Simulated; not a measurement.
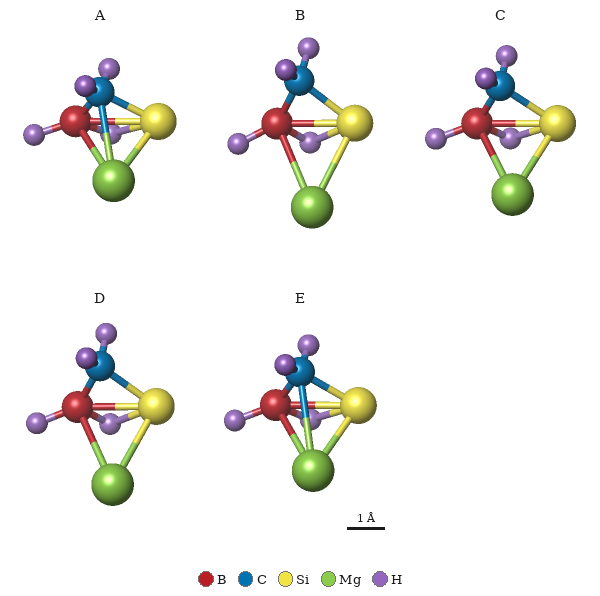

5 geometries from one relaxation of CH₄BMgSi (charge +1), in shuffled order. Style: ball-and-stick. Shown at a tilt.



Method: RKS PBE-D4/def2-SVP. Set-up: force threshold 0.03 eV/Å; at most 250 steps.

Put them in the order of the run, from the start to the converged end.

Answer. A, E, C, D, B. They are steps 0, 1, 2, 3, 8, at +91.8 kcal/mol, +30.7 kcal/mol, +9.71 kcal/mol, +2.10 kcal/mol relative to the last. Over 8 geometry steps the energy falls by 91.8 kcal/mol. The largest force component goes from 12 to 0.026 eV/Å. The largest move after the best rigid fit is that of the Mg atom, 0.74 Å. Largest moves by element: Mg 0.74 Å, H 0.57 Å, C 0.32 Å, Si 0.11 Å, B 0.08 Å. Near-neighbour distances that change, for instance: C–Mg 2.560 → 3.539 Å, Mg–Si 2.266 → 2.727 Å, B–Mg 2.409 → 2.793 Å, B–C 1.287 → 1.524 Å. Bond angles that change, for instance: C–B–Mg 81.6° → 106.4°, C–Si–Mg 76.4° → 96.8°, H–C–H 130.1° → 111.1°.

Timing: the run behind this (8 atoms in its input) took 18 s (wall time) on 2 threads of Intel Xeon Platinum 8259CL. Command: `dft run in.yaml --threads 2 --pin off --events-out ev --progress --plain --max-ram 4352MiB`. The host was shared, so the time is rough. The program was a development build.
